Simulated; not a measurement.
# C2H5AlO2: two torsions

Aim: map the energy of C2H5AlO2, SMILES CO[C](=O)[AlH2] over two coordinates, and find its wells, ridges and stiffness.

Program: an electronic-structure code. Level of theory: RKS PBE0-D4/def2-TZVP. These are calculated values, not measurements.

## Step 1: The starting structure

10 atoms, charge 0, spin multiplicity 1.

Atoms are counted from 1 here; the program's logs count them from 0.

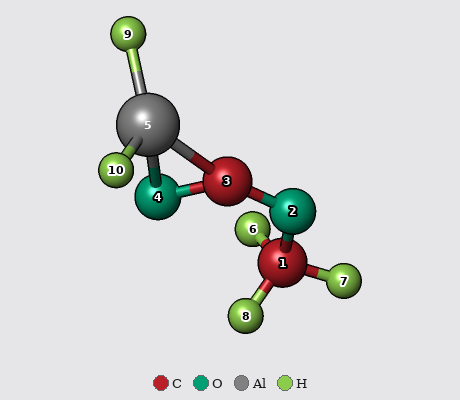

The starting geometry (carbon red, oxygen teal, aluminium grey, hydrogen green); atoms are numbered from 1 in the order of the file.

Coordinates:

```mol
C2H5AlO2
  3D, bonds by distance, orders not assigned

 10 10  0  0  0  0  0  0  0  0999 V2000
   -1.0630   -1.6165   -0.0193 C   0  0
   -1.0436   -0.2905    0.5779 O   0  0
   -0.0413    0.4952    0.2636 C   0  0
    0.8784    0.1068   -0.5356 O   0  0
    1.2404    1.9679    0.0780 Al  0  0
   -0.1547   -2.1805    0.2676 H   0  0
   -1.9693   -2.1065    0.3752 H   0  0
   -1.1061   -1.5400   -1.1227 H   0  0
    2.4106    2.0502    1.1561 H   0  0
    0.9316    3.0626   -1.0378 H   0  0
  1  2  8  0
  1  6  8  0
  1  7  8  0
  1  8  8  0
  2  3  8  0
  3  4  8  0
  3  5  8  0
  4  5  8  0
  5  9  8  0
  5 10  8  0
M  END
```

This geometry comes from a loose relaxation at PBE in a small basis, which is not shown.

## Step 2: The minimum at this level

input.yaml reads:

```yaml
crystal:
  periodic: [false, false, false]
  atoms:
    - { symbol: C, position_ang: [-1.063005, -1.616531, -0.019259] }
    - { symbol: O, position_ang: [-1.043596, -0.290458, 0.577884] }
    - { symbol: C, position_ang: [-0.041299, 0.495199, 0.263579] }
    - { symbol: O, position_ang: [0.87841, 0.106795, -0.535566] }
    - { symbol: Al, position_ang: [1.240415, 1.967913, 0.077955] }
    - { symbol: H, position_ang: [-0.154728, -2.18048, 0.267554] }
    - { symbol: H, position_ang: [-1.969282, -2.106482, 0.375163] }
    - { symbol: H, position_ang: [-1.106141, -1.53997, -1.122726] }
    - { symbol: H, position_ang: [2.410611, 2.050223, 1.156144] }
    - { symbol: H, position_ang: [0.931614, 3.062591, -1.037828] }
basis:
  gaussian: { orbitals: def2-TZVP }
hamiltonian:
  xc: pbe0
  dispersion: d4
output:
  forces: true
relax:
  f_tol: 0.003
  max_steps: 120
```

On the command line:

```sh
dft run input.yaml --threads 1 --pin off --max-ram 2560MiB --backend cpu --events-out ev --progress --plain --runs-dir out
```

The log of the run:

```text
Warning: RAYON_NUM_THREADS=1 ignored (pool sized by the plan → 1); use --threads N
The last accepted step is kept in <dir> (removed where the run ends without a failure and the disk answers)
Engine: dft, aarch64-unknown-linux-gnu
Functional definition: PBE0
  parameter a = 0.25
  parameter kappa = 0.804
  parameter beta = 0.06672455060314922
  exchange = (1 - a)*pbe_x(kappa = kappa, mu = beta*pi^2/3) + a*exact_x
  correlation = pbe_c(beta = beta)
1161 factors; their error is unknown
mean field evaluation 1: about -12833.7460 eV, gradient 5.2e1 eV
mean field evaluation 2: about -12827.7309 eV, gradient 7.7e1 eV
mean field evaluation 4: about -12838.6199 eV, gradient 5.4e0 eV
mean field evaluation 8: about -12838.6933 eV, gradient 4.2e-1 eV
mean field evaluation 16: about -12838.6935 eV, gradient 4.3e-5 eV
mean field -12838.69349228 eV, -471.8132834624 hartree, gradient 4.3e-5 eV, S^2 0.000000; 0 other end points of the search recorded, 0 dependent functions left out
the calculation of the forces begins
reference -12838.69352811 eV, -471.8132847791 hartree; 23, 23 occupied and 168, 168 virtual orbitals, 1161 factors
relax step   1: F+E_penalty+E_count = -12838.84106224 eV  Δ(F+E_penalty+E_count) = +0.000e0 eV  max|allowed force component| = 7.281e-1 eV/Å  Δτ_max = 0.0000 Å  (29 SCF iters, accepted)
these checks for a lower state are left out or cut short: starts, cluster_reference, orbital_swaps, neighbouring_geometries, increment
1161 factors; their error is unknown
mean field -12838.73207655 eV, -471.8147014081 hartree, gradient 1.2e-5 eV, S^2 0.000000; 0 other end points of the search recorded, 0 dependent functions left out
the calculation of the forces begins
reference -12838.73211226 eV, -471.8147027203 hartree; 23, 23 occupied and 168, 168 virtual orbitals, 1161 factors
relax step   2: F+E_penalty+E_count = -12838.88040658 eV  Δ(F+E_penalty+E_count) = -3.934e-2 eV  max|allowed force component| = 3.360e-1 eV/Å  Δτ_max = 0.0264 Å  (34 SCF iters, accepted)
these checks for a lower state are left out or cut short: starts, cluster_reference, orbital_swaps, neighbouring_geometries, increment
1161 factors; their error is unknown
mean field -12838.73929237 eV, -471.8149665845 hartree, gradient 1.2e-5 eV, S^2 0.000000; 0 other end points of the search recorded, 0 dependent functions left out
the calculation of the forces begins
reference -12838.73932800 eV, -471.8149678938 hartree; 23, 23 occupied and 168, 168 virtual orbitals, 1161 factors
relax step   3: F+E_penalty+E_count = -12838.88808925 eV  Δ(F+E_penalty+E_count) = -7.683e-3 eV  max|allowed force component| = 1.149e-1 eV/Å  Δτ_max = 0.0146 Å  (34 SCF iters, accepted)
these checks for a lower state are left out or cut short: starts, cluster_reference, orbital_swaps, neighbouring_geometries, increment
1161 factors; their error is unknown
mean field evaluation 32: about -12838.7200 eV, gradient 6.7e-1 eV
mean field -12838.74040559 eV, -471.8150074946 hartree, gradient 1.1e-5 eV, S^2 0.000000; 0 other end points of the search recorded, 0 dependent functions left out
the calculation of the forces begins
reference -12838.74044121 eV, -471.8150088036 hartree; 23, 23 occupied and 168, 168 virtual orbitals, 1161 factors
relax step   4: F+E_penalty+E_count = -12838.88927542 eV  Δ(F+E_penalty+E_count) = -1.186e-3 eV  max|allowed force component| = 1.010e-1 eV/Å  Δτ_max = 0.0064 Å  (34 SCF iters, accepted)
these checks for a lower state are left out or cut short: starts, cluster_reference, orbital_swaps, neighbouring_geometries, increment
1161 factors; their error is unknown
mean field -12838.74098065 eV, -471.8150286278 hartree, gradient 1.1e-5 eV, S^2 0.000000; 0 other end points of the search recorded, 0 dependent functions left out
the calculation of the forces begins
reference -12838.74101627 eV, -471.8150299366 hartree; 23, 23 occupied and 168, 168 virtual orbitals, 1161 factors
relax step   5: F+E_penalty+E_count = -12838.88986878 eV  Δ(F+E_penalty+E_count) = -5.934e-4 eV  max|allowed force component| = 4.890e-2 eV/Å  Δτ_max = 0.0070 Å  (34 SCF iters, accepted)
these checks for a lower state are left out or cut short: starts, cluster_reference, orbital_swaps, neighbouring_geometries, increment
1161 factors; their error is unknown
mean field -12838.74119952 eV, -471.8150366709 hartree, gradient 1.1e-5 eV, S^2 0.000000; 0 other end points of the search recorded, 0 dependent functions left out
the calculation of the forces begins
reference -12838.74123512 eV, -471.8150379795 hartree; 23, 23 occupied and 168, 168 virtual orbitals, 1161 factors
relax step   6: F+E_penalty+E_count = -12838.89009162 eV  Δ(F+E_penalty+E_count) = -2.228e-4 eV  max|allowed force component| = 2.282e-2 eV/Å  Δτ_max = 0.0058 Å  (35 SCF iters, accepted)
these checks for a lower state are left out or cut short: starts, cluster_reference, orbital_swaps, neighbouring_geometries, increment
1161 factors; their error is unknown
mean field -12838.74124060 eV, -471.8150381807 hartree, gradient 1.1e-5 eV, S^2 0.000000; 0 other end points of the search recorded, 0 dependent functions left out
the calculation of the forces begins
reference -12838.74127620 eV, -471.8150394891 hartree; 23, 23 occupied and 168, 168 virtual orbitals, 1161 factors
relax step   7: F+E_penalty+E_count = -12838.89014147 eV  Δ(F+E_penalty+E_count) = -4.985e-5 eV  max|allowed force component| = 4.810e-3 eV/Å  Δτ_max = 0.0035 Å  (33 SCF iters, accepted)
these checks for a lower state are left out or cut short: starts, cluster_reference, orbital_swaps, neighbouring_geometries, increment
1161 factors; their error is unknown
mean field evaluation 64: about -12838.7412 eV, gradient 6.4e-3 eV
mean field -12838.74124127 eV, -471.8150382052 hartree, gradient 1.1e-5 eV, S^2 0.000000; 0 other end points of the search recorded, 0 dependent functions left out
the calculation of the forces begins
reference -12838.74127687 eV, -471.8150395135 hartree; 23, 23 occupied and 168, 168 virtual orbitals, 1161 factors
relax step   8: F+E_penalty+E_count = -12838.89014216 eV  Δ(F+E_penalty+E_count) = -6.966e-7 eV  max|allowed force component| = 1.718e-3 eV/Å  Δτ_max = 0.0004 Å  (35 SCF iters, accepted)
1161 factors; their error is unknown
mean field -12838.74124127 eV, -471.8150382052 hartree, gradient 1.1e-5 eV, S^2 0.000000; 1 other end points of the search recorded, 0 dependent functions left out
the calculation of the forces begins
reference -12838.74127687 eV, -471.8150395135 hartree; 23, 23 occupied and 168, 168 virtual orbitals, 1161 factors
Total energy: -12838.89017776 eV, -471.8205115205 hartree
Atom 0 at    -1.047331    -1.602092    -0.022998 Å, force    -0.000078     0.000098    -0.000471 eV/Å
Atom 1 at    -1.041992    -0.291823     0.578463 Å, force    -0.000322    -0.000613     0.001165 eV/Å
Atom 2 at    -0.058311     0.496181     0.276984 Å, force     0.000417     0.001718    -0.001200 eV/Å
Atom 3 at     0.858391     0.126239    -0.514236 Å, force     0.000056    -0.000298     0.000283 eV/Å
Atom 4 at     1.233784     1.929254     0.064450 Å, force     0.000070    -0.000782     0.000128 eV/Å
Atom 5 at    -0.152285    -2.151859     0.266227 Å, force    -0.000003    -0.000193     0.000137 eV/Å
Atom 6 at    -1.940011    -2.089814     0.358029 Å, force    -0.000044     0.000034    -0.000098 eV/Å
Atom 7 at    -1.086066    -1.516847    -1.108475 Å, force     0.000025    -0.000320    -0.000099 eV/Å
Atom 8 at     2.390916     2.024711     1.135231 Å, force     0.000021     0.000259    -0.000094 eV/Å
Atom 9 at     0.925904     3.024849    -1.030775 Å, force    -0.000143     0.000099     0.000250 eV/Å
Dipole moment:    -0.285961    -0.485429    -0.030743 e Å
```

Run time: 86 s. Hardware: 1 thread of Arm Neoverse V2, shared host; peak memory 0.43 GiB.

Along the way:

```tsv
step	energy from step 1 (eV)	largest force component (eV/Å)
1	0.0000	0.7281
2	-0.0393	0.3360
3	-0.0470	0.1149
4	-0.0482	0.1010
5	-0.0488	0.0489
6	-0.0490	0.0228
7	-0.0491	0.0048
8	-0.0491	0.0017
```

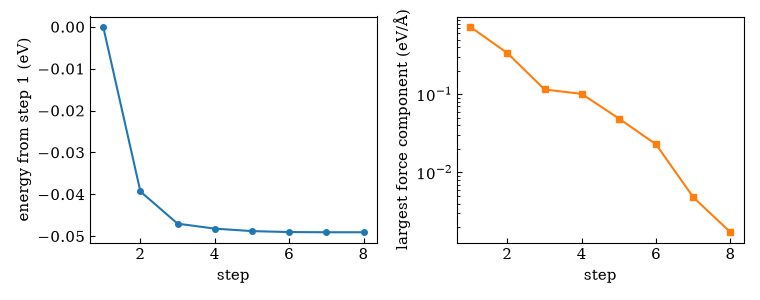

Energy and force, step by step.

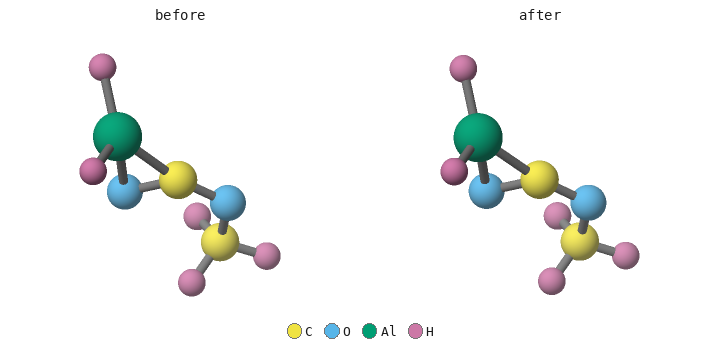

Before and after, at one scale.

Distances of close pairs at the start and the end, largest changes first:

```tsv
bond	before (Å)	after (Å)	change (Å)
O4–Al5	1.993	1.930	-0.062
C3–Al5	1.961	1.941	-0.020
C1–H8	1.107	1.090	-0.017
C1–H6	1.107	1.089	-0.017
C1–H7	1.103	1.086	-0.017
O2–C3	1.312	1.296	-0.016
Al5–H10	1.593	1.579	-0.014
Al5–H9	1.593	1.579	-0.014
```

## Step 3: Setting up the map

The axes are (1) dihedral C1–O2–C3–O4: 12 values from −180 to 150 °, periodic; (2) dihedral H6–C1–O2–C3: 11 values from −30 to 150 °.

Nothing else is relaxed (all other coordinates rigid). Energies count from the relaxed molecule at the same level.

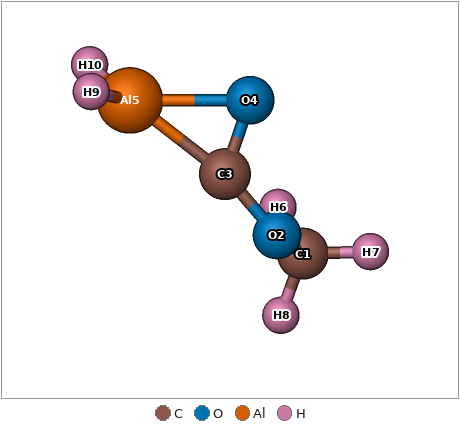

The geometry at dihedral C1–O2–C3–O4 = −90°, dihedral H6–C1–O2–C3 = 6°.

Below, 3 of the grid's runs; all are launched alike.

## Step 4: Grid point dihedral C1–O2–C3–O4 = 0°, dihedral H6–C1–O2–C3 = 60°

input.yaml reads:

```yaml
crystal:
  periodic: [false, false, false]
  atoms:
    - { symbol: C, position_ang: [-1.047331, -1.602092, -0.022998] }
    - { symbol: O, position_ang: [-1.041992, -0.291823, 0.578463] }
    - { symbol: C, position_ang: [-0.05492, 0.493852, 0.282029] }
    - { symbol: O, position_ang: [0.865086, 0.12164, -0.504276] }
    - { symbol: Al, position_ang: [1.241579, 1.9239, 0.076045] }
    - { symbol: H, position_ang: [-0.152285, -2.151859, 0.266227] }
    - { symbol: H, position_ang: [-1.940011, -2.089814, 0.358029] }
    - { symbol: H, position_ang: [-1.086066, -1.516847, -1.108475] }
    - { symbol: H, position_ang: [2.393265, 2.016902, 1.152896] }
    - { symbol: H, position_ang: [0.942006, 3.019984, -1.020993] }
basis:
  gaussian: { orbitals: def2-TZVP }
hamiltonian:
  xc: pbe0
  dispersion: d4
output:
  forces: true
```

On the command line:

```sh
dft run input.yaml --threads 1 --pin off --max-ram 2560MiB --backend cpu --events-out ev --progress --plain --runs-dir out
```

The log of the run:

```text
Warning: RAYON_NUM_THREADS=1 ignored (pool sized by the plan → 1); use --threads N
[... 7 set-up lines as earlier in the session ...]
1161 factors; their error is unknown
mean field evaluation 1: about -12833.7365 eV, gradient 5.2e1 eV
mean field evaluation 2: about -12828.7750 eV, gradient 7.4e1 eV
mean field evaluation 4: about -12838.6752 eV, gradient 5.0e0 eV
mean field evaluation 8: about -12838.7410 eV, gradient 4.2e-1 eV
mean field evaluation 16: about -12838.7412 eV, gradient 3.8e-5 eV
mean field -12838.74123749 eV, -471.8150380663 hartree, gradient 3.8e-5 eV, S^2 0.000000; 0 other end points of the search recorded, 0 dependent functions left out
the calculation of the forces begins
reference -12838.74127309 eV, -471.8150393748 hartree; 23, 23 occupied and 168, 168 virtual orbitals, 1161 factors
Total energy: -12838.89017396 eV, -471.8205113808 hartree
Atom 0 at    -1.047331    -1.602092    -0.022998 Å, force     0.001628    -0.001062     0.002083 eV/Å
Atom 1 at    -1.041992    -0.291823     0.578463 Å, force    -0.000812    -0.000303     0.000400 eV/Å
Atom 2 at    -0.054920     0.493852     0.282029 Å, force     0.000519     0.001654    -0.001076 eV/Å
Atom 3 at     0.865086     0.121640    -0.504276 Å, force    -0.000340     0.000001    -0.000303 eV/Å
Atom 4 at     1.241579     1.923900     0.076045 Å, force     0.000158    -0.000831     0.000249 eV/Å
Atom 5 at    -0.152285    -2.151859     0.266227 Å, force    -0.000588    -0.000603    -0.000273 eV/Å
Atom 6 at    -1.940011    -2.089814     0.358029 Å, force    -0.000524     0.000356    -0.000817 eV/Å
Atom 7 at    -1.086066    -1.516847    -1.108475 Å, force     0.000087     0.000428    -0.000414 eV/Å
Atom 8 at     2.393265     2.016902     1.152896 Å, force     0.000028     0.000260    -0.000105 eV/Å
Atom 9 at     0.942006     3.019984    -1.020993 Å, force    -0.000156     0.000100     0.000256 eV/Å
Dipole moment:    -0.286950    -0.484750    -0.032213 e Å
```

It took 8.6 s on 1 thread of Arm Neoverse V2, shared host; peak memory 0.41 GiB.

Energy on the map's scale: 0 kJ/mol.

## Step 5: The run at dihedral C1–O2–C3–O4 = −90°, dihedral H6–C1–O2–C3 = 6°

input.yaml reads:

```yaml
crystal:
  periodic: [false, false, false]
  atoms:
    - { symbol: C, position_ang: [-1.047331, -1.602092, -0.022998] }
    - { symbol: O, position_ang: [-1.041992, -0.291823, 0.578463] }
    - { symbol: C, position_ang: [0.022223, 0.058492, 1.229765] }
    - { symbol: O, position_ang: [0.140652, -0.179901, 2.467655] }
    - { symbol: Al, position_ang: [1.734988, 0.721852, 1.85807] }
    - { symbol: H, position_ang: [-0.152285, -2.151859, 0.266227] }
    - { symbol: H, position_ang: [-1.940011, -2.089814, 0.358029] }
    - { symbol: H, position_ang: [-1.086066, -1.516847, -1.108475] }
    - { symbol: H, position_ang: [1.809471, 2.240032, 2.287278] }
    - { symbol: H, position_ang: [2.983245, -0.23278, 1.699425] }
basis:
  gaussian: { orbitals: def2-TZVP }
hamiltonian:
  xc: pbe0
  dispersion: d4
output:
  forces: true
```

On the command line:

```sh
dft run input.yaml --threads 1 --pin off --max-ram 2560MiB --backend cpu --events-out ev --progress --plain --runs-dir out
```

The log of the run:

```text
Warning: RAYON_NUM_THREADS=1 ignored (pool sized by the plan → 1); use --threads N
[... 7 set-up lines as earlier in the session ...]
1161 factors; their error is unknown
mean field evaluation 1: about -12832.8830 eV, gradient 5.3e1 eV
mean field evaluation 2: about -12827.4484 eV, gradient 7.7e1 eV
mean field evaluation 4: about -12837.9176 eV, gradient 5.0e0 eV
mean field evaluation 8: about -12837.9793 eV, gradient 4.1e-1 eV
mean field evaluation 16: about -12837.9794 eV, gradient 3.5e-5 eV
mean field -12837.97944865 eV, -471.7870428428 hartree, gradient 3.5e-5 eV, S^2 0.000000; 0 other end points of the search recorded, 0 dependent functions left out
the calculation of the forces begins
reference -12837.97948422 eV, -471.7870441499 hartree; 23, 23 occupied and 168, 168 virtual orbitals, 1161 factors
Total energy: -12838.12731912 eV, -471.7924769824 hartree
Atom 0 at    -1.047331    -1.602092    -0.022998 Å, force    -0.077553     0.172382     0.252923 eV/Å
Atom 1 at    -1.041992    -0.291823     0.578463 Å, force    -0.912173    -0.400481    -0.538386 eV/Å
Atom 2 at     0.022223     0.058492     1.229765 Å, force     1.306186     0.310268     0.904914 eV/Å
Atom 3 at     0.140652    -0.179901     2.467655 Å, force    -0.383450    -0.038077    -0.558411 eV/Å
Atom 4 at     1.734988     0.721852     1.858070 Å, force     0.071958     0.170170    -0.049368 eV/Å
Atom 5 at    -0.152285    -2.151859     0.266227 Å, force    -0.057784    -0.096665     0.031939 eV/Å
Atom 6 at    -1.940011    -2.089814     0.358029 Å, force     0.018650    -0.246267    -0.084172 eV/Å
Atom 7 at    -1.086066    -1.516847    -1.108475 Å, force    -0.025483     0.155848    -0.001730 eV/Å
Atom 8 at     1.809471     2.240032     2.287278 Å, force     0.031914    -0.000976     0.026335 eV/Å
Atom 9 at     2.983245    -0.232780     1.699425 Å, force     0.027735    -0.026202     0.015957 eV/Å
Dipole moment:    -0.228824    -0.429089    -0.398996 e Å
```

It took 8.7 s on 1 thread of Arm Neoverse V2, shared host; peak memory 0.41 GiB.

On the map this point reads 74 kJ/mol.

## Step 6: The run at dihedral C1–O2–C3–O4 = 60°, dihedral H6–C1–O2–C3 = 150°

input.yaml reads:

```yaml
crystal:
  periodic: [false, false, false]
  atoms:
    - { symbol: C, position_ang: [-1.047331, -1.602092, -0.022998] }
    - { symbol: O, position_ang: [-1.041992, -0.291823, 0.578463] }
    - { symbol: C, position_ang: [-1.636964, 0.660919, -0.067881] }
    - { symbol: O, position_ang: [-2.870663, 0.59351, -0.344776] }
    - { symbol: Al, position_ang: [-2.174015, 2.256771, -1.033909] }
    - { symbol: H, position_ang: [-0.152285, -2.151859, 0.266227] }
    - { symbol: H, position_ang: [-1.940011, -2.089814, 0.358029] }
    - { symbol: H, position_ang: [-1.086066, -1.516847, -1.108475] }
    - { symbol: H, position_ang: [-1.967121, 2.258536, -2.599742] }
    - { symbol: H, position_ang: [-2.580551, 3.5194, -0.176512] }
basis:
  gaussian: { orbitals: def2-TZVP }
hamiltonian:
  xc: pbe0
  dispersion: d4
output:
  forces: true
```

On the command line:

```sh
dft run input.yaml --threads 1 --pin off --max-ram 2560MiB --backend cpu --events-out ev --progress --plain --runs-dir out
```

The log of the run:

```text
Warning: RAYON_NUM_THREADS=1 ignored (pool sized by the plan → 1); use --threads N
[... 7 set-up lines as earlier in the session ...]
1161 factors; their error is unknown
mean field evaluation 1: about -12833.0845 eV, gradient 5.3e1 eV
mean field evaluation 2: about -12827.8250 eV, gradient 7.6e1 eV
mean field evaluation 4: about -12838.0993 eV, gradient 5.0e0 eV
mean field evaluation 8: about -12838.1635 eV, gradient 4.2e-1 eV
mean field evaluation 16: about -12838.1637 eV, gradient 3.9e-5 eV
mean field -12838.16371598 eV, -471.7938145423 hartree, gradient 3.9e-5 eV, S^2 0.000000; 0 other end points of the search recorded, 0 dependent functions left out
the calculation of the forces begins
reference -12838.16375160 eV, -471.7938158515 hartree; 23, 23 occupied and 168, 168 virtual orbitals, 1161 factors
Total energy: -12838.31235207 eV, -471.7992768180 hartree
Atom 0 at    -1.047331    -1.602092    -0.022998 Å, force    -0.899495    -0.049814     0.351363 eV/Å
Atom 1 at    -1.041992    -0.291823     0.578463 Å, force     1.477822    -0.454457    -0.156130 eV/Å
Atom 2 at    -1.636964     0.660919    -0.067881 Å, force    -0.895069     0.838950     0.083217 eV/Å
Atom 3 at    -2.870663     0.593510    -0.344776 Å, force     0.388129    -0.355494    -0.317044 eV/Å
Atom 4 at    -2.174015     2.256771    -1.033909 Å, force     0.000261     0.172360     0.139892 eV/Å
Atom 5 at    -0.152285    -2.151859     0.266227 Å, force     0.010613     0.326388     0.200316 eV/Å
Atom 6 at    -1.940011    -2.089814     0.358029 Å, force    -0.023822    -0.474891    -0.237642 eV/Å
Atom 7 at    -1.086066    -1.516847    -1.108475 Å, force    -0.040032    -0.002448    -0.007324 eV/Å
Atom 8 at    -1.967121     2.258536    -2.599742 Å, force     0.004503    -0.012306    -0.025923 eV/Å
Atom 9 at    -2.580551     3.519400    -0.176512 Å, force    -0.022909     0.011713    -0.030726 eV/Å
Dipole moment:     0.225588    -0.558452    -0.026706 e Å
```

It took 8.7 s on 1 thread of Arm Neoverse V2, shared host; peak memory 0.41 GiB.

Energy on the map's scale: 56 kJ/mol.

(Continued in part 2 of 2.)
